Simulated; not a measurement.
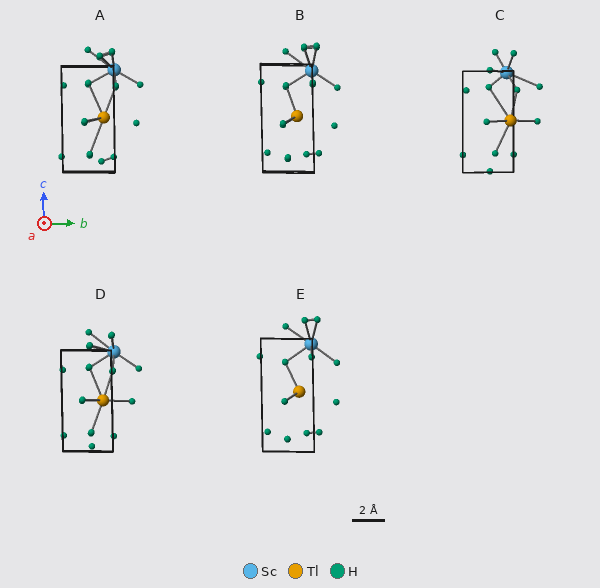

5 geometries from one relaxation of crystalline ScTlH6 (built on the AlSiNi6-123 type type), in shuffled order. Style: ball-and-stick. Shown: the cell of the calculation, along the a axis.

Case: shaken.

These are results of DFT, PBEsol, plane waves, PAW, not measurements. Settings: plane-wave cutoff 420 eV; k-point mesh 6 × 6 × 4; occupations fermi dirac; smearing width 0.05 eV; no spin polarisation; cell and atoms relaxed; force threshold 0.01 eV/Å; at most 120 steps.

**Put them in the order of the run, from the start to the converged end.**

C, D, A, B, E. They are steps 0, 4, 8, 11, 24, at +506 meV per atom, +147 meV per atom, +52.7 meV per atom, +9.9 meV per atom relative to the last. The atom that moves furthest relative to the cell is an H atom (1.54 Å along [0 2 1]). Largest moves by element: H 1.54 Å, Tl 0.75 Å, Sc 0.43 Å. The volume changes by +22.0 %, with a 3.226 → 3.468 Å (+7.5 %), b 3.257 → 3.314 Å (+1.8 %), c 6.496 → 7.245 Å (+11.5 %), α 89.4° → 91.5°, β 90.8° → 90.1°, γ 89.6° → 90.0°. Near-neighbour distances that change, for instance: H–H 1.874 → 0.807 Å, H–Sc 2.857 → 1.999 Å, H–Tl 2.337 → 3.128 Å, H–Tl 2.293 → 3.013 Å. New near contacts form, among them: H–Sc (2.86 → 2.00 Å). Bond angles that change, for instance: Sc–H–Sc 102.2° → 128.8°, Sc–H–Sc 112.1° → 95.5°, Sc–H–Sc 117.4° → 108.7°. The space group (tolerance 0.01 Å) goes from P1 (No. 1) to Pm (No. 6). Over 21 accepted moves (24 points after the start) the energy falls by 506 meV per atom. The largest force component goes from 9.3 to 0.0047 eV/Å. Pressure: 13.23 GPa at the start and 0.00 GPa at the end. The line search rejected the trial step at point 22 of the run, counted from 0. The SCF was repeated twice at an unchanged geometry on a basis and grid sized afresh for the cell, which shifted the energy by 3.2 meV per atom at most.

Run time: the PBEsol relaxation behind this (8 atoms in its input) took 67 s of wall time on 4 threads of Arm Neoverse V1, with a peak memory of 0.5 GiB. Command: `dft run input.yaml --threads 4 --pin off --max-ram 4608MiB --backend cpu --events-out ev --progress --plain --runs-dir out`. The host was shared with other jobs. The program was a development build.
